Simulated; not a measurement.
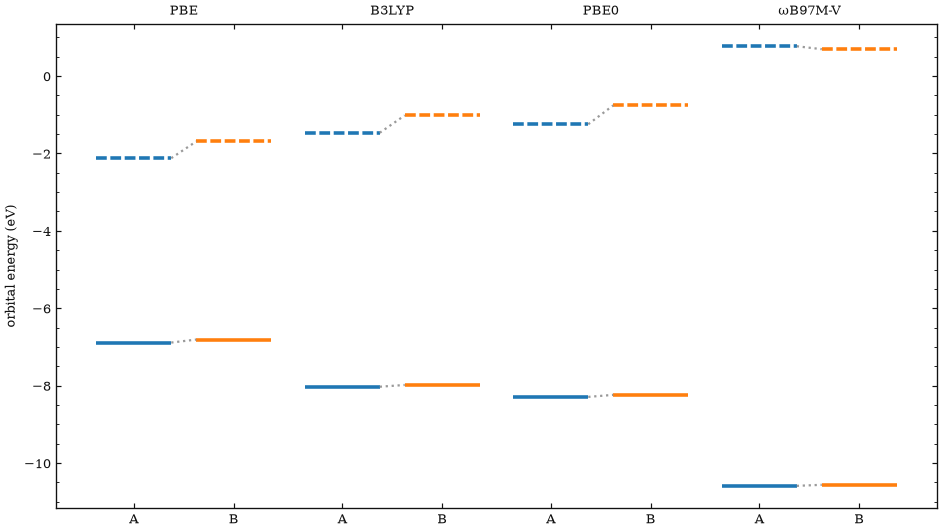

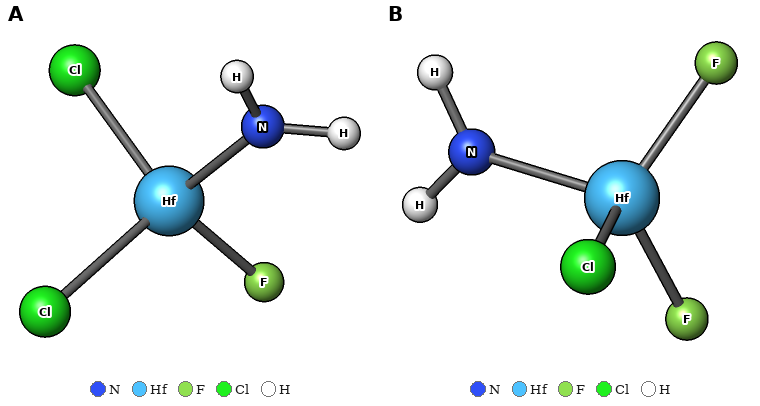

One change: A, HfNH₂Cl₂F (SMILES [NH2][Hf]([F])([Cl])[Cl]), becomes B, HfNH₂ClF₂ (SMILES [NH2][Hf]([F])([F])[Cl]). Cl on Hf is replaced by F. HOMO (solid) and LUMO (dashed) computed in def2-TZVPP at PBE0-D4/def2-TZVP geometries, both minima by their frequencies, gas phase. Empty levels above zero depend strongly on the basis.

> What does the change do to HOMO and LUMO?

PBE: the HOMO rises by 0.08 eV, the LUMO rises by 0.43 eV, and the separation goes from 4.76 to 5.12 eV. B3LYP: the HOMO rises by 0.05 eV, the LUMO rises by 0.45 eV, and the separation goes from 6.56 to 6.97 eV. PBE0: the HOMO rises by 0.05 eV, the LUMO rises by 0.49 eV, and the separation goes from 7.05 to 7.48 eV. ωB97M-V: the HOMO rises by 0.03 eV, the LUMO falls by 0.08 eV, and the separation goes from 11.36 to 11.26 eV.

> Do the functionals agree on the effect?

Not on every direction; the HOMO shift lies between 0.03 and 0.08 eV and the LUMO shift between −0.08 and 0.49 eV, while the separations themselves differ by up to 6.6 eV between functionals.

Known limits of this run: core potentials past krypton; spin-orbit coupling is left out, and with Hf it can shift these values.
